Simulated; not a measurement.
Single-point calculation, with input and output: Ru

Ru (2 atoms in the cell), set up with DFT, r2SCAN, plane waves, PAW.

The structure was built on a prototype by a generator; it need not be a known phase.

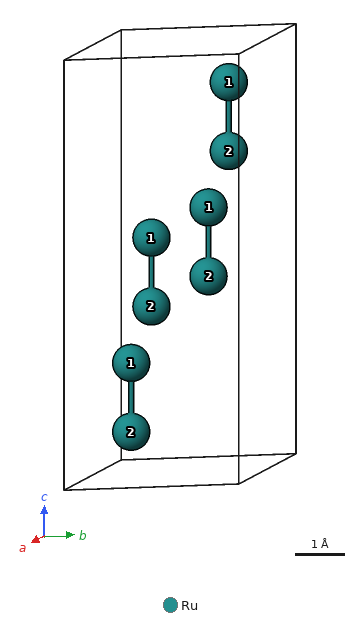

**Figure 1.** The structure (ball-and-stick view of the cell 3 times as large as that of the calculation, set on its symmetry axes, seen slightly off an axis; atoms are numbered from 1 in the order of the input). Near neighbours in the crystal (not all of them lie inside the picture): Ru has 1 Ru at 1.43 Å.

What the run reported

```csv
quantity,value
outcome,refused by the program
space group (tolerance 0.01 Å),R-3m (166)
hardware,"1 thread of Arm Neoverse V2, 24 GiB of memory available, shared host"
```

A setting was made wrong on purpose: a keyword of another program (`kpoints.KSPACING`). The program refused the input: “YAML parse error: error: line 11 column 3: unknown field `KSPACING`, expected one of mp_grid, list, band_path, initial_grid, further_shifts --> <input>:11:3 | 9 | kpoints: 10 | mp_grid: { grid: [10, 10, 10] } 11 | KSPACING: 60 | ^ unknown field `KSPACING`, expected one of mp_grid, list, band_path, initial_grid, …”

The input
```yaml
crystal:
  lattice:
    - [0.0, 2.5818259214, 2.5818259214]
    - [2.5818259214, 0.0, 2.5818259214]
    - [2.5818259214, 2.5818259214, 0.0]
  atoms:
    - { symbol: Ru, position: [-0.26, -0.08, -0.08] }
    - { symbol: Ru, position: [0.26, 0.08, 0.08] }
kpoints:
  mp_grid: { grid: [10, 10, 10] }
  KSPACING: 60
scf:
  occupations: { method: fermi_dirac, width: 0.05 }
  max_iter: 80
hamiltonian:
  xc: r2scan
  pseudopotentials: { kind: paw }
output:
  forces: true
  stress: true
  eigenvalues: true
  efg: { contact_densities: true }
  populations: true
```

Launched with:
```bash
dft run input.yaml --threads 1 --pin off --max-ram 2048MiB --backend cpu --events-out ev --progress --plain --runs-dir out
```

Output
```
Error: YAML parse error: error: line 11 column 3: unknown field `KSPACING`, expected one of mp_grid, list, band_path, initial_grid, further_shifts
  --> <input>:11:3
   |
 9 | kpoints:
10 |   mp_grid: { grid: [10, 10, 10] }
11 |   KSPACING: 60
   |   ^ unknown field `KSPACING`, expected one of mp_grid, list, band_path, initial_grid, further_shifts
12 | scf:
13 |   occupations: { method: fermi_dirac, width: 0.05 }
   |
```

Cost: the run behind this (2 atoms in its input) lasted 0.02 s of wall time on one thread of Arm Neoverse V2. The machine was shared, so the time is rough. The program was a development build.
